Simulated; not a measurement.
# ZrNH$_{3}$OF$_{2}$: molecular dynamics (part 1 of 4)

- system: ZrNH$_{3}$OF$_{2}$
- method: RHF/def2-SVP

It belongs to a series of runs on one base structure; here: dynamics from the last frame of an earlier run. Figures and captions count atoms from 1; the log counts them from 0 in places.

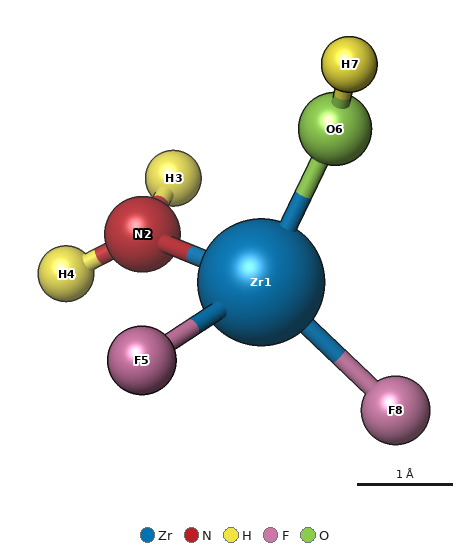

*The input geometry (ball-and-stick view, seen at a tilt; atoms are numbered from 1 in the order of the input). Sticks mark near contacts.*

## The input
```yaml
crystal:
  periodic: [false, false, false]
  atoms:
    - { symbol: Zr, position_ang: [-0.036844, -0.043419, 0.048021] }
    - { symbol: "N", position_ang: [0.490926, 0.130884, 2.018125] }
    - { symbol: H, position_ang: [-0.215953, 0.182278, 2.734465] }
    - { symbol: H, position_ang: [1.298672, -0.107798, 2.526246] }
    - { symbol: F, position_ang: [1.671099, 0.218263, -0.77177] }
    - { symbol: O, position_ang: [-1.350292, 1.253059, -0.182849] }
    - { symbol: H, position_ang: [-1.666627, 2.034907, -0.567754] }
    - { symbol: F, position_ang: [-0.698306, -1.78387, -0.6225] }
basis:
  gaussian: { orbitals: def2-SVP }
hamiltonian:
  xc: hf
md:
  timestep: 0.5
  n_steps: 150
  ensemble: nve
  temperature: 1000.0
  initial_velocities: maxwell_boltzmann
  seed: 257248
```

Command:
```bash
dft run input.yaml --threads 1 --pin off --max-ram 2048MiB --backend cpu --events-out ev --progress --plain --runs-dir out
```

## Log
```
Engine: dft, aarch64-unknown-linux-gnu
Functional definition: HF
  exchange = exact_x
  correlation = 0
1092 factors; integrals over basis functions are off by at most 3.1e-4 eV
mean field evaluation 1: about -10236.6984 eV, gradient 6.4e1 eV
mean field evaluation 2: about -10236.7983 eV, gradient 6.4e1 eV
mean field evaluation 4: about -10244.1671 eV, gradient 2.7e0 eV
mean field evaluation 8: about -10244.2273 eV, gradient 3.1e-1 eV
mean field -10244.22760883 eV, -376.4684208377 hartree, gradient 6.0e-5 eV, S^2 0.000000; 0 other end points of the search recorded, 0 dependent functions left out
the calculation of the forces begins
reference -10244.22760883 eV, -376.4684208377 hartree; 24, 24 occupied and 78, 78 virtual orbitals, 1092 factors
md step     0: t =     0.00 fs  T =  1000.0 K  F+E_penalty+E_count = -10244.22760883 eV  E_kin = 0.775560 eV  conserved = -10243.45204884 eV  (38 SCF iters)
these checks for a lower state are left out or cut short: starts, cluster_reference, orbital_swaps, neighbouring_geometries, increment
1092 factors; integrals over basis functions are off by at most 2.8e-4 eV
mean field evaluation 16: about -10244.1899 eV, gradient 1.3e0 eV
mean field -10244.19279236 eV, -376.4671413560 hartree, gradient 1.0e-5 eV, S^2 0.000000; 0 other end points of the search recorded, 0 dependent functions left out
the calculation of the forces begins
reference -10244.19279236 eV, -376.4671413560 hartree; 24, 24 occupied and 78, 78 virtual orbitals, 1092 factors
md step     1: t =     0.50 fs  T =   956.0 K  F+E_penalty+E_count = -10244.19279236 eV  E_kin = 0.741447 eV  conserved = -10243.45134569 eV  (40 SCF iters)
[... from here on the SCF iterations and repeated set-up lines of each step are left out, up to the last step ...]
md step     2: t =     1.00 fs  T =   906.9 K  F+E_penalty+E_count = -10244.15380732 eV  E_kin = 0.703385 eV  conserved = -10243.45042216 eV  (40 SCF iters)
md step     3: t =     1.50 fs  T =   870.8 K  F+E_penalty+E_count = -10244.12513041 eV  E_kin = 0.675344 eV  conserved = -10243.44978597 eV  (40 SCF iters)
md step     4: t =     2.00 fs  T =   859.6 K  F+E_penalty+E_count = -10244.11651498 eV  E_kin = 0.666637 eV  conserved = -10243.44987750 eV  (41 SCF iters)
md step     5: t =     2.50 fs  T =   871.4 K  F+E_penalty+E_count = -10244.12651663 eV  E_kin = 0.675832 eV  conserved = -10243.45068510 eV  (41 SCF iters)
md step     6: t =     3.00 fs  T =   891.1 K  F+E_penalty+E_count = -10244.14281437 eV  E_kin = 0.691130 eV  conserved = -10243.45168483 eV  (41 SCF iters)
md step     7: t =     3.50 fs  T =   899.6 K  F+E_penalty+E_count = -10244.14998817 eV  E_kin = 0.697724 eV  conserved = -10243.45226376 eV  (41 SCF iters)
md step     8: t =     4.00 fs  T =   885.2 K  F+E_penalty+E_count = -10244.13870185 eV  E_kin = 0.686525 eV  conserved = -10243.45217734 eV  (41 SCF iters)
md step     9: t =     4.50 fs  T =   848.5 K  F+E_penalty+E_count = -10244.10965855 eV  E_kin = 0.658055 eV  conserved = -10243.45160396 eV  (40 SCF iters)
md step    10: t =     5.00 fs  T =   799.9 K  F+E_penalty+E_count = -10244.07124000 eV  E_kin = 0.620347 eV  conserved = -10243.45089329 eV  (41 SCF iters)
md step    11: t =     5.50 fs  T =   753.0 K  F+E_penalty+E_count = -10244.03429113 eV  E_kin = 0.583961 eV  conserved = -10243.45033024 eV  (41 SCF iters)
md step    12: t =     6.00 fs  T =   718.9 K  F+E_penalty+E_count = -10244.00762192 eV  E_kin = 0.557569 eV  conserved = -10243.45005304 eV  (41 SCF iters)
md step    13: t =     6.50 fs  T =   703.4 K  F+E_penalty+E_count = -10243.99564529 eV  E_kin = 0.545558 eV  conserved = -10243.45008738 eV  (41 SCF iters)
md step    14: t =     7.00 fs  T =   705.8 K  F+E_penalty+E_count = -10243.99780487 eV  E_kin = 0.547398 eV  conserved = -10243.45040690 eV  (40 SCF iters)
md step    15: t =     7.50 fs  T =   719.5 K  F+E_penalty+E_count = -10244.00895989 eV  E_kin = 0.558006 eV  conserved = -10243.45095387 eV  (41 SCF iters)
md step    16: t =     8.00 fs  T =   733.4 K  F+E_penalty+E_count = -10244.02042879 eV  E_kin = 0.568829 eV  conserved = -10243.45159977 eV  (41 SCF iters)
md step    17: t =     8.50 fs  T =   735.1 K  F+E_penalty+E_count = -10244.02221073 eV  E_kin = 0.570112 eV  conserved = -10243.45209879 eV  (41 SCF iters)
md step    18: t =     9.00 fs  T =   715.3 K  F+E_penalty+E_count = -10244.00690905 eV  E_kin = 0.554769 eV  conserved = -10243.45213975 eV  (67 SCF iters)
md step    19: t =     9.50 fs  T =   674.2 K  F+E_penalty+E_count = -10243.97440284 eV  E_kin = 0.522858 eV  conserved = -10243.45154441 eV  (40 SCF iters)
md step    20: t =    10.00 fs  T =   623.7 K  F+E_penalty+E_count = -10243.93424378 eV  E_kin = 0.483737 eV  conserved = -10243.45050646 eV  (41 SCF iters)
md step    21: t =    10.50 fs  T =   583.8 K  F+E_penalty+E_count = -10243.90238386 eV  E_kin = 0.452760 eV  conserved = -10243.44962413 eV  (41 SCF iters)
md step    22: t =    11.00 fs  T =   570.6 K  F+E_penalty+E_count = -10243.89209818 eV  E_kin = 0.442569 eV  conserved = -10243.44952904 eV  (41 SCF iters)
md step    23: t =    11.50 fs  T =   585.9 K  F+E_penalty+E_count = -10243.90475553 eV  E_kin = 0.454434 eV  conserved = -10243.45032159 eV  (40 SCF iters)
md step    24: t =    12.00 fs  T =   615.0 K  F+E_penalty+E_count = -10243.92843372 eV  E_kin = 0.476994 eV  conserved = -10243.45143965 eV  (40 SCF iters)
md step    25: t =    12.50 fs  T =   636.9 K  F+E_penalty+E_count = -10243.94610130 eV  E_kin = 0.493927 eV  conserved = -10243.45217385 eV  (41 SCF iters)
md step    26: t =    13.00 fs  T =   636.9 K  F+E_penalty+E_count = -10243.94617088 eV  E_kin = 0.493961 eV  conserved = -10243.45220960 eV  (41 SCF iters)
md step    27: t =    13.50 fs  T =   613.6 K  F+E_penalty+E_count = -10243.92757633 eV  E_kin = 0.475895 eV  conserved = -10243.45168124 eV  (41 SCF iters)
md step    28: t =    14.00 fs  T =   576.7 K  F+E_penalty+E_count = -10243.89814843 eV  E_kin = 0.447238 eV  conserved = -10243.45090993 eV  (41 SCF iters)
md step    29: t =    14.50 fs  T =   541.1 K  F+E_penalty+E_count = -10243.86982506 eV  E_kin = 0.419633 eV  conserved = -10243.45019195 eV  (41 SCF iters)
md step    30: t =    15.00 fs  T =   521.1 K  F+E_penalty+E_count = -10243.85391148 eV  E_kin = 0.404167 eV  conserved = -10243.44974463 eV  (40 SCF iters)
md step    31: t =    15.50 fs  T =   525.7 K  F+E_penalty+E_count = -10243.85746262 eV  E_kin = 0.407746 eV  conserved = -10243.44971638 eV  (40 SCF iters)
md step    32: t =    16.00 fs  T =   555.3 K  F+E_penalty+E_count = -10243.88086504 eV  E_kin = 0.430704 eV  conserved = -10243.45016135 eV  (41 SCF iters)
md step    33: t =    16.50 fs  T =   601.0 K  F+E_penalty+E_count = -10243.91706838 eV  E_kin = 0.466089 eV  conserved = -10243.45097967 eV  (41 SCF iters)
md step    34: t =    17.00 fs  T =   646.5 K  F+E_penalty+E_count = -10243.95331519 eV  E_kin = 0.501423 eV  conserved = -10243.45189224 eV  (41 SCF iters)
md step    35: t =    17.50 fs  T =   674.5 K  F+E_penalty+E_count = -10243.97564539 eV  E_kin = 0.523143 eV  conserved = -10243.45250202 eV  (41 SCF iters)
md step    36: t =    18.00 fs  T =   673.9 K  F+E_penalty+E_count = -10243.97510918 eV  E_kin = 0.522663 eV  conserved = -10243.45244604 eV  (41 SCF iters)
md step    37: t =    18.50 fs  T =   646.8 K  F+E_penalty+E_count = -10243.95324239 eV  E_kin = 0.501633 eV  conserved = -10243.45160987 eV  (41 SCF iters)
md step    38: t =    19.00 fs  T =   610.0 K  F+E_penalty+E_count = -10243.92345233 eV  E_kin = 0.473119 eV  conserved = -10243.45033328 eV  (41 SCF iters)
md step    39: t =    19.50 fs  T =   588.1 K  F+E_penalty+E_count = -10243.90545170 eV  E_kin = 0.456077 eV  conserved = -10243.44937476 eV  (41 SCF iters)
md step    40: t =    20.00 fs  T =   598.7 K  F+E_penalty+E_count = -10243.91374434 eV  E_kin = 0.464322 eV  conserved = -10243.44942238 eV  (41 SCF iters)
md step    41: t =    20.50 fs  T =   640.9 K  F+E_penalty+E_count = -10243.94755298 eV  E_kin = 0.497091 eV  conserved = -10243.45046158 eV  (40 SCF iters)
md step    42: t =    21.00 fs  T =   695.4 K  F+E_penalty+E_count = -10243.99107404 eV  E_kin = 0.539323 eV  conserved = -10243.45175137 eV  (40 SCF iters)
md step    43: t =    21.50 fs  T =   737.3 K  F+E_penalty+E_count = -10244.02432681 eV  E_kin = 0.571839 eV  conserved = -10243.45248813 eV  (41 SCF iters)
md step    44: t =    22.00 fs  T =   751.6 K  F+E_penalty+E_count = -10244.03527282 eV  E_kin = 0.582898 eV  conserved = -10243.45237436 eV  (41 SCF iters)
md step    45: t =    22.50 fs  T =   739.0 K  F+E_penalty+E_count = -10244.02478838 eV  E_kin = 0.573162 eV  conserved = -10243.45162616 eV  (41 SCF iters)
md step    46: t =    23.00 fs  T =   713.2 K  F+E_penalty+E_count = -10244.00380849 eV  E_kin = 0.553125 eV  conserved = -10243.45068317 eV  (41 SCF iters)
md step    47: t =    23.50 fs  T =   692.0 K  F+E_penalty+E_count = -10243.98668222 eV  E_kin = 0.536724 eV  conserved = -10243.44995848 eV  (41 SCF iters)
md step    48: t =    24.00 fs  T =   689.8 K  F+E_penalty+E_count = -10243.98465169 eV  E_kin = 0.534943 eV  conserved = -10243.44970877 eV  (40 SCF iters)
md step    49: t =    24.50 fs  T =   711.3 K  F+E_penalty+E_count = -10244.00168284 eV  E_kin = 0.551692 eV  conserved = -10243.44999089 eV  (40 SCF iters)
md step    50: t =    25.00 fs  T =   751.4 K  F+E_penalty+E_count = -10244.03344861 eV  E_kin = 0.582760 eV  conserved = -10243.45068822 eV  (40 SCF iters)
md step    51: t =    25.50 fs  T =   796.3 K  F+E_penalty+E_count = -10244.06912949 eV  E_kin = 0.617555 eV  conserved = -10243.45157489 eV  (66 SCF iters)
md step    52: t =    26.00 fs  T =   828.7 K  F+E_penalty+E_count = -10244.09507649 eV  E_kin = 0.642714 eV  conserved = -10243.45236233 eV  (41 SCF iters)
md step    53: t =    26.50 fs  T =   834.0 K  F+E_penalty+E_count = -10244.09952383 eV  E_kin = 0.646797 eV  conserved = -10243.45272639 eV  (40 SCF iters)
md step    54: t =    27.00 fs  T =   806.3 K  F+E_penalty+E_count = -10244.07770795 eV  E_kin = 0.625315 eV  conserved = -10243.45239262 eV  (40 SCF iters)
md step    55: t =    27.50 fs  T =   753.6 K  F+E_penalty+E_count = -10244.03583853 eV  E_kin = 0.584484 eV  conserved = -10243.45135450 eV  (41 SCF iters)
md step    56: t =    28.00 fs  T =   697.0 K  F+E_penalty+E_count = -10243.99062813 eV  E_kin = 0.540528 eV  conserved = -10243.45010034 eV  (40 SCF iters)
md step    57: t =    28.50 fs  T =   660.1 K  F+E_penalty+E_count = -10243.96145020 eV  E_kin = 0.511982 eV  conserved = -10243.44946832 eV  (39 SCF iters)
md step    58: t =    29.00 fs  T =   654.8 K  F+E_penalty+E_count = -10243.95783425 eV  E_kin = 0.507865 eV  conserved = -10243.44996904 eV  (39 SCF iters)
md step    59: t =    29.50 fs  T =   671.7 K  F+E_penalty+E_count = -10243.97214485 eV  E_kin = 0.520917 eV  conserved = -10243.45122759 eV  (39 SCF iters)
md step    60: t =    30.00 fs  T =   687.0 K  F+E_penalty+E_count = -10243.98510605 eV  E_kin = 0.532792 eV  conserved = -10243.45231379 eV  (39 SCF iters)
md step    61: t =    30.50 fs  T =   679.4 K  F+E_penalty+E_count = -10243.97951059 eV  E_kin = 0.526934 eV  conserved = -10243.45257702 eV  (39 SCF iters)
md step    62: t =    31.00 fs  T =   642.4 K  F+E_penalty+E_count = -10243.95026564 eV  E_kin = 0.498232 eV  conserved = -10243.45203390 eV  (39 SCF iters)
md step    63: t =    31.50 fs  T =   584.9 K  F+E_penalty+E_count = -10243.90474041 eV  E_kin = 0.453614 eV  conserved = -10243.45112603 eV  (39 SCF iters)
md step    64: t =    32.00 fs  T =   523.7 K  F+E_penalty+E_count = -10243.85643847 eV  E_kin = 0.406127 eV  conserved = -10243.45031121 eV  (39 SCF iters)
md step    65: t =    32.50 fs  T =   474.7 K  F+E_penalty+E_count = -10243.81797198 eV  E_kin = 0.368132 eV  conserved = -10243.44984020 eV  (39 SCF iters)
md step    66: t =    33.00 fs  T =   447.6 K  F+E_penalty+E_count = -10243.79689564 eV  E_kin = 0.347130 eV  conserved = -10243.44976537 eV  (39 SCF iters)
md step    67: t =    33.50 fs  T =   444.2 K  F+E_penalty+E_count = -10243.79457671 eV  E_kin = 0.344531 eV  conserved = -10243.45004601 eV  (39 SCF iters)
md step    68: t =    34.00 fs  T =   459.1 K  F+E_penalty+E_count = -10243.80669606 eV  E_kin = 0.356082 eV  conserved = -10243.45061416 eV  (39 SCF iters)
md step    69: t =    34.50 fs  T =   481.0 K  F+E_penalty+E_count = -10243.82441519 eV  E_kin = 0.373062 eV  conserved = -10243.45135304 eV  (39 SCF iters)
md step    70: t =    35.00 fs  T =   495.7 K  F+E_penalty+E_count = -10243.83645447 eV  E_kin = 0.384422 eV  conserved = -10243.45203221 eV  (39 SCF iters)
md step    71: t =    35.50 fs  T =   490.7 K  F+E_penalty+E_count = -10243.83288375 eV  E_kin = 0.380580 eV  conserved = -10243.45230381 eV  (39 SCF iters)
md step    72: t =    36.00 fs  T =   462.3 K  F+E_penalty+E_count = -10243.81043810 eV  E_kin = 0.358570 eV  conserved = -10243.45186822 eV  (39 SCF iters)
md step    73: t =    36.50 fs  T =   420.2 K  F+E_penalty+E_count = -10243.77667283 eV  E_kin = 0.325869 eV  conserved = -10243.45080334 eV  (40 SCF iters)
md step    74: t =    37.00 fs  T =   384.9 K  F+E_penalty+E_count = -10243.74822918 eV  E_kin = 0.298484 eV  conserved = -10243.44974532 eV  (39 SCF iters)
md step    75: t =    37.50 fs  T =   376.0 K  F+E_penalty+E_count = -10243.74110357 eV  E_kin = 0.291609 eV  conserved = -10243.44949409 eV  (39 SCF iters)
md step    76: t =    38.00 fs  T =   398.1 K  F+E_penalty+E_count = -10243.75900468 eV  E_kin = 0.308760 eV  conserved = -10243.45024460 eV  (39 SCF iters)
md step    77: t =    38.50 fs  T =   437.3 K  F+E_penalty+E_count = -10243.79056587 eV  E_kin = 0.339183 eV  conserved = -10243.45138260 eV  (39 SCF iters)
md step    78: t =    39.00 fs  T =   472.0 K  F+E_penalty+E_count = -10243.81820064 eV  E_kin = 0.366071 eV  conserved = -10243.45212983 eV  (38 SCF iters)
md step    79: t =    39.50 fs  T =   486.8 K  F+E_penalty+E_count = -10243.82970357 eV  E_kin = 0.377528 eV  conserved = -10243.45217573 eV  (38 SCF iters)
md step    80: t =    40.00 fs  T =   479.3 K  F+E_penalty+E_count = -10243.82343617 eV  E_kin = 0.371752 eV  conserved = -10243.45168377 eV  (38 SCF iters)
md step    81: t =    40.50 fs  T =   458.3 K  F+E_penalty+E_count = -10243.80638952 eV  E_kin = 0.355418 eV  conserved = -10243.45097127 eV  (39 SCF iters)
md step    82: t =    41.00 fs  T =   437.3 K  F+E_penalty+E_count = -10243.78946906 eV  E_kin = 0.339169 eV  conserved = -10243.45030049 eV  (39 SCF iters)
md step    83: t =    41.50 fs  T =   429.9 K  F+E_penalty+E_count = -10243.78325042 eV  E_kin = 0.333400 eV  conserved = -10243.44985032 eV  (39 SCF iters)
md step    84: t =    42.00 fs  T =   445.1 K  F+E_penalty+E_count = -10243.79492052 eV  E_kin = 0.345175 eV  conserved = -10243.44974553 eV  (39 SCF iters)
md step    85: t =    42.50 fs  T =   485.0 K  F+E_penalty+E_count = -10243.82616580 eV  E_kin = 0.376112 eV  conserved = -10243.45005411 eV  (63 SCF iters)
md step    86: t =    43.00 fs  T =   543.3 K  F+E_penalty+E_count = -10243.87211137 eV  E_kin = 0.421365 eV  conserved = -10243.45074618 eV  (39 SCF iters)
md step    87: t =    43.50 fs  T =   606.4 K  F+E_penalty+E_count = -10243.92193290 eV  E_kin = 0.470292 eV  conserved = -10243.45164130 eV  (39 SCF iters)
md step    88: t =    44.00 fs  T =   656.9 K  F+E_penalty+E_count = -10243.96188743 eV  E_kin = 0.509500 eV  conserved = -10243.45238765 eV  (40 SCF iters)
md step    89: t =    44.50 fs  T =   681.2 K  F+E_penalty+E_count = -10243.98089938 eV  E_kin = 0.528347 eV  conserved = -10243.45255224 eV  (39 SCF iters)
md step    90: t =    45.00 fs  T =   677.2 K  F+E_penalty+E_count = -10243.97707216 eV  E_kin = 0.525183 eV  conserved = -10243.45188947 eV  (39 SCF iters)
md step    91: t =    45.50 fs  T =   658.0 K  F+E_penalty+E_count = -10243.96098356 eV  E_kin = 0.510309 eV  conserved = -10243.45067460 eV  (39 SCF iters)
md step    92: t =    46.00 fs  T =   646.5 K  F+E_penalty+E_count = -10243.95111682 eV  E_kin = 0.501410 eV  conserved = -10243.44970718 eV  (39 SCF iters)
md step    93: t =    46.50 fs  T =   660.4 K  F+E_penalty+E_count = -10243.96190998 eV  E_kin = 0.512195 eV  conserved = -10243.44971515 eV  (39 SCF iters)
md step    94: t =    47.00 fs  T =   699.5 K  F+E_penalty+E_count = -10243.99316234 eV  E_kin = 0.542488 eV  conserved = -10243.45067450 eV  (39 SCF iters)
```

Run time: the run behind this (8 atoms in its input) took 6.3 min of wall time on one thread of Arm Neoverse V1, with a peak memory of 0.19 GiB. The host was shared, so the time is rough. The program was a development build.
